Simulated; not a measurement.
```sh
dft run in.yaml --threads 4 --pin off --events-out ev --progress --plain --max-ram 9574MiB
```

```yaml
crystal:
  periodic: [false, false, false]
  atoms:
    - {symbol: H, position_ang: [0.640871, 1.071687, -1.164183]}
    - {symbol: O, position_ang: [0.392201, 1.929361, -0.812967]}
    - {symbol: H, position_ang: [1.214336, 2.419929, -0.747930]}
basis:
  gaussian: {orbitals: def2-TZVP}
hamiltonian: {xc: pbe0, dispersion: d4}
phonons: {temperatures: {t_min: 298.15, t_max: 900, t_step: 200}}
```

What structure does this define?

The molecule is H2O. The point group is C2v. Coordination: 1 O bent.

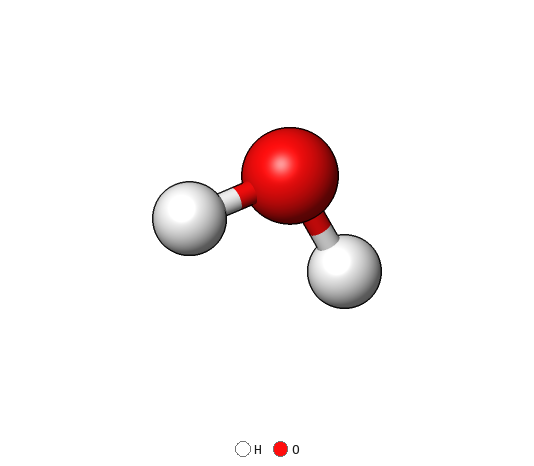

Timing: the PBE0-D4/def2-TZVP vibrational analysis behind this (3 atoms in its input) took 0.3 s (wall time) on 4 threads of AMD EPYC 9R45. The host was shared with other jobs. The program was a development build.
